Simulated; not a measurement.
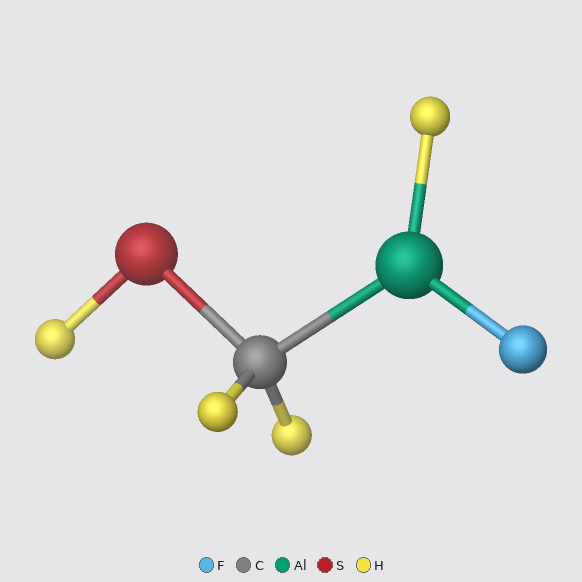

The picture shows the input geometry.

Input:

```yaml
crystal:
  periodic: [false, false, false]
  atoms:
    - {symbol: F, position_ang: [2.638846, 0.554263, 0.552016]}
    - {symbol: C, position_ang: [-0.105322, -0.304496, -0.496633]}
    - {symbol: Al, position_ang: [1.013253, 0.582806, 0.837951]}
    - {symbol: S, position_ang: [-1.835881, -0.182665, -0.003233]}
    - {symbol: H, position_ang: [0.208758, -1.349159, -0.581027]}
    - {symbol: H, position_ang: [0.507157, 1.309669, 2.138103]}
    - {symbol: H, position_ang: [0.062305, 0.170220, -1.468119]}
    - {symbol: H, position_ang: [-2.396916, -0.837640, -1.034860]}
basis:
  gaussian: {orbitals: def2-SVP}
hamiltonian: {xc: {name: r2SCAN}, dispersion: d3bjatm}
md: {timestep: 2 fs, n_steps: 20, ensemble: nvt_nose_hoover, temperature: 1000, initial_velocities: maxwell_boltzmann, seed: 275}
```

Command:

```sh
dft run in.yaml --threads 2 --pin off --events-out ev --progress --plain --max-ram 4352MiB
```

Output (its end):

```
mean field -21240.86926100 eV, -780.5875477635 hartree, gradient 1.9e-5 eV, S^2 0.000000; 1 other end points of the search recorded, 0 dependent functions left out
the calculation of the forces begins
reference -21240.86927276 eV, -780.5875481955 hartree; 24, 24 occupied and 60, 60 virtual orbitals, 936 factors
md step    20: t =    40.00 fs  T =   474.3 K  F+E_penalty+E_count = -21240.91096721 eV  E_kin = 0.367823 eV  conserved = -21240.57513836 eV  (29 SCF iters, 3 dispersion substeps)
Total energy: -21240.91097897 eV, -780.5890808705 hartree
Atom 0 at     2.591865     0.604531     0.461533 Å, force     1.147189     0.143012    -0.057348 eV/Å
Atom 1 at    -0.042574    -0.329724    -0.463506 Å, force    -2.003903    -1.451592     3.768177 eV/Å
Atom 2 at     1.021550     0.540800     0.912022 Å, force    -0.951666     0.042061     0.016486 eV/Å
Atom 3 at    -1.831131    -0.142773    -0.045679 Å, force    -1.406838    -0.898671    -0.920494 eV/Å
Atom 4 at     0.066375    -1.409737    -0.249007 Å, force     0.781351     0.043288    -0.655084 eV/Å
Atom 5 at     0.517344     1.108594     2.290035 Å, force     0.090629    -0.013482     0.033044 eV/Å
Atom 6 at     0.080924    -0.034115    -1.428703 Å, force     0.919881     0.620987    -3.373294 eV/Å
Atom 7 at    -2.518690    -1.162857    -0.880238 Å, force     1.423356     1.514398     1.188512 eV/Å
Dipole moment:     0.008097    -0.213956    -0.101852 e Å
```

The run converged.

The run behind this (8 atoms in its input) took 60 s of wall time on 2 threads of Arm Neoverse V1. The host was shared, and the program was a development build.
